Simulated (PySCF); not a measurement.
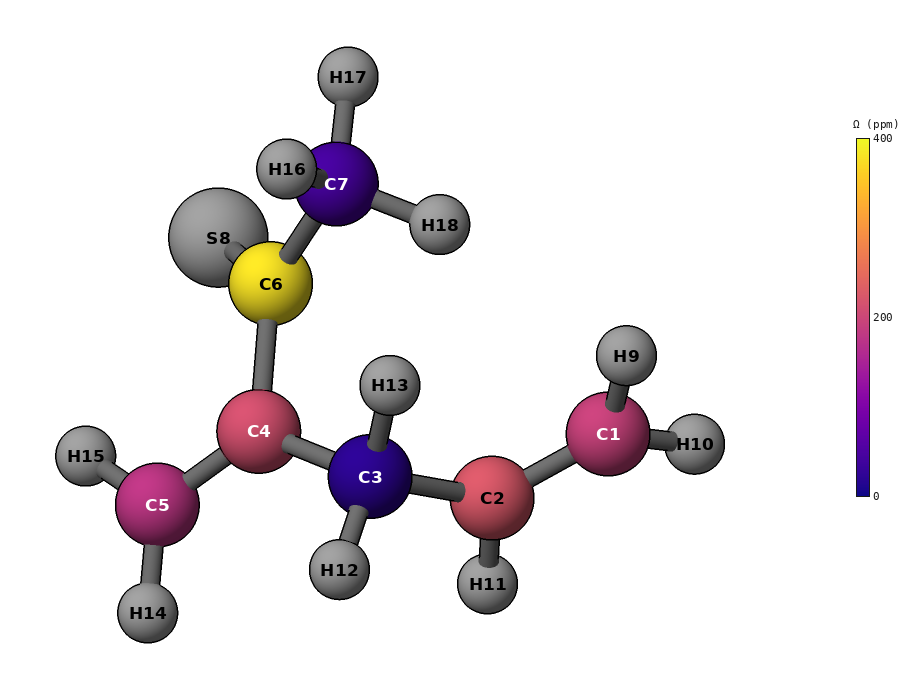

The C atoms are coloured by the span of their shielding tensor. Geometry: a frame of a GFN2-xTB molecular-dynamics simulation, not a minimum. Level of theory: GIAO PBE0/pcSseg-1 NMR shielding, non-relativistic, gas phase (PySCF 2.14.0). Principal shieldings σ11 ≤ σ22 ≤ σ33, span Ω = σ33 − σ11, skew κ = 3(σiso − σ22)/Ω.

### Which C atom has the most anisotropic shielding?

C6, with a span of 380 ppm.

Give the shielding tensors of the C atoms.

| atom | σ11 | σ22 | σ33 | σiso | Ω | κ |
| --- | --- | --- | --- | --- | --- | --- |
| C1 | −39.3 | 74.5 | 154.6 | 63.2 | 193.8 | −0.17 |
| C2 | −72.8 | 58.1 | 152.5 | 45.9 | 225.3 | −0.16 |
| C3 | 124.5 | 136.1 | 146.9 | 135.8 | 22.5 | −0.03 |
| C4 | −83.0 | 29.3 | 132.4 | 26.2 | 215.4 | −0.04 |
| C5 | −19.1 | 53.3 | 159.7 | 64.6 | 178.8 | 0.19 |
| C6 | −252.2 | −121.9 | 127.5 | −82.2 | 379.7 | 0.31 |
| C7 | 121.4 | 128.7 | 167.6 | 139.2 | 46.2 | 0.69 |

Shieldings and span in ppm.

Cost: the PBE0/pcSseg-1 NMR shielding run behind this (18 atoms in its input) needed 27 s on one thread of Arm Neoverse V1, with a peak memory of 0.9 GiB. The host was shared, so the time is rough.
